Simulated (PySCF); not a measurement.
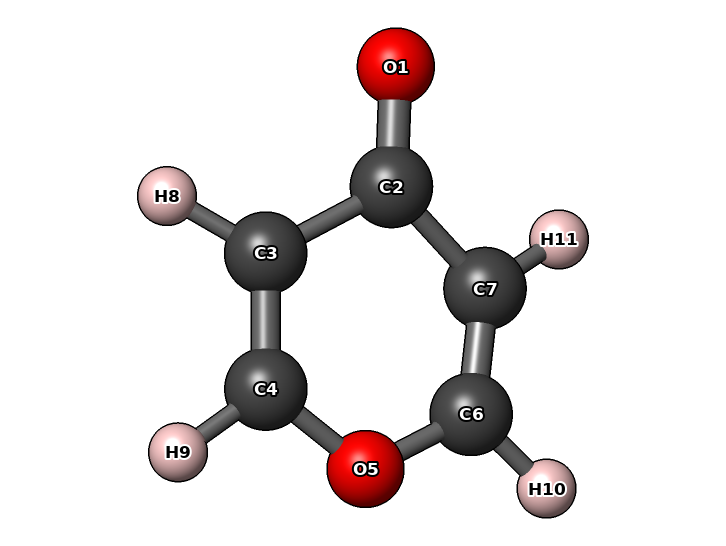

The thickness of each stick grows with its Mayer bond order. Geometry: a distorted geometry made from a computed GFN2-xTB structure, not a minimum. Level of theory: PBE0/pcSseg-1 (PySCF 2.14.0).

List the Mayer bond orders of O1–C2, C2–C3, C2–C7, C3–C4, C3–H8, C4–O5, C4–H9, O5–C6, C6–C7, C6–H10, C7–H11. Atoms whose distances differ by more than 0.02 Å in this geometry are listed apart.

| bond | Mayer order | length (Å) |
| --- | --- | --- |
| O1–C2 | 1.93 | 1.209 |
| C2–C3 | 1.02 | 1.520 |
| C2–C7 | 1.08 | 1.477 |
| C3–C4 | 1.68 | 1.366 |
| C3–H8 | 0.95 | 1.141 |
| C4–O5 | 1.05 | 1.321 |
| C4–H9 | 0.96 | 1.147 |
| O5–C6 | 1.07 | 1.305 |
| C6–C7 | 1.68 | 1.304 |
| C6–H10 | 0.96 | 1.098 |
| C7–H11 | 0.95 | 1.086 |

Timing: the PBE0/pcSseg-1 NMR shielding run behind this (11 atoms in its input) took 13 s (wall time) on one thread (processor not recorded).
